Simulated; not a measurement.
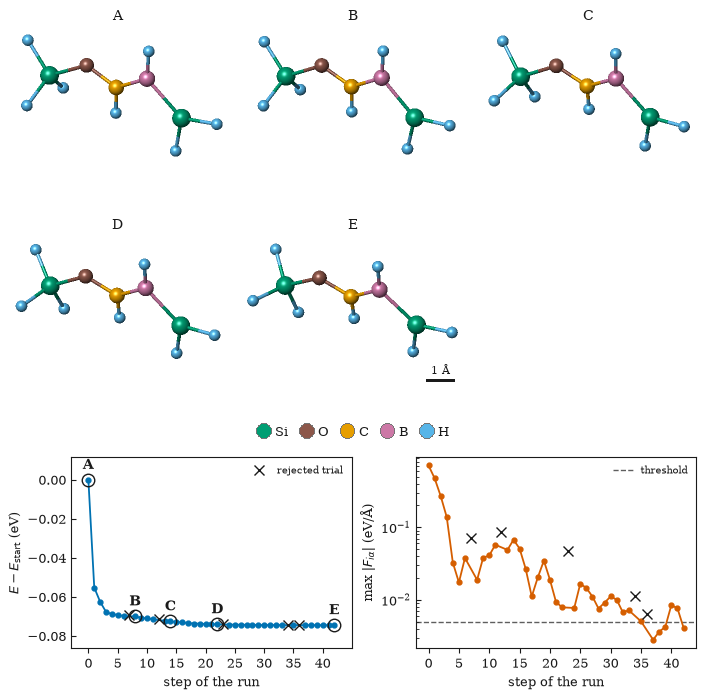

Frames of a relaxation of CH7BOSi2, marked on the history of the run. Style: ball-and-stick. Shown at a tilt.

The start comes from PBE-D4/def2-SVP.

The calculation used RKS PBE0-D4/def2-TZVP. (force threshold 0.005 eV/Å; at most 150 steps)

Q: What happens along the run?

A: The largest moves after the best rigid fit, 0.67 Å, are those of H atoms. Largest moves by element: H 0.67 Å, O 0.20 Å, B 0.18 Å, Si 0.14 Å, C 0.05 Å. Some distances before and after: O–Si 1.714 → 1.667 Å, B–H 1.213 → 1.191 Å, H–Si 1.502 → 1.482 Å, B–Si 1.893 → 1.873 Å. Bond angles that change, for instance: C–B–Si 107.5° → 104.6°, Si–B–H 127.1° → 129.4°. Among other motions, groups turn about O–Si by about 40°. The energy falls by 0.074 eV in 37 accepted moves (42 points after the start). Largest force component: 0.71 eV/Å at the start, 0.0042 eV/Å at the end. The line search rejected the trial steps at points 7, 12, 23, 34, 36 of the run, counted from 0. The forces were under the threshold at step 37 (counted from 0), but the run went on from there. Cost: 2.4 min on 4 threads of Arm Neoverse V2 (shared host). From step 0 to 8: an H atom moves most (0.15 Å), energy −0.070 eV. From step 8 to 14: an H atom moves most (0.29 Å), energy −0.003 eV. From step 14 to 22: an H atom moves most (0.16 Å), energy −0.001 eV. From step 22 to 42: an H atom moves most (0.23 Å), energy 0.000 eV.

```
step  E − E(0), eV  largest force component, eV/Å      note
   0        0.0000                         0.7105          
   1       -0.0551                         0.4734          
   2       -0.0623                         0.2696          
   3       -0.0675                         0.1379          
   4       -0.0687                         0.0327          
   5       -0.0691                         0.0174          
   6       -0.0697                         0.0377          
   7       -0.0692                         0.0713  rejected
   8       -0.0699                         0.0189          
   9       -0.0706                         0.0381          
  10       -0.0709                         0.0410          
  12       -0.0712                         0.0862  rejected
  13       -0.0721                         0.0488          
  15       -0.0727                         0.0509          
  17       -0.0732                         0.0111          
  18       -0.0735                         0.0204          
  20       -0.0737                         0.0189          
  22       -0.0739                         0.0079          
  23       -0.0738                         0.0470  rejected
  25       -0.0741                         0.0168          
  27       -0.0742                         0.0111          
  29       -0.0743                         0.0092          
  30       -0.0743                         0.0111          
  32       -0.0743                         0.0068          
  34       -0.0743                         0.0112  rejected
  35       -0.0743                         0.0051          
  37       -0.0743                         0.0028          
  39       -0.0744                         0.0042          
  40       -0.0744                         0.0085          
  42       -0.0744                         0.0042
```
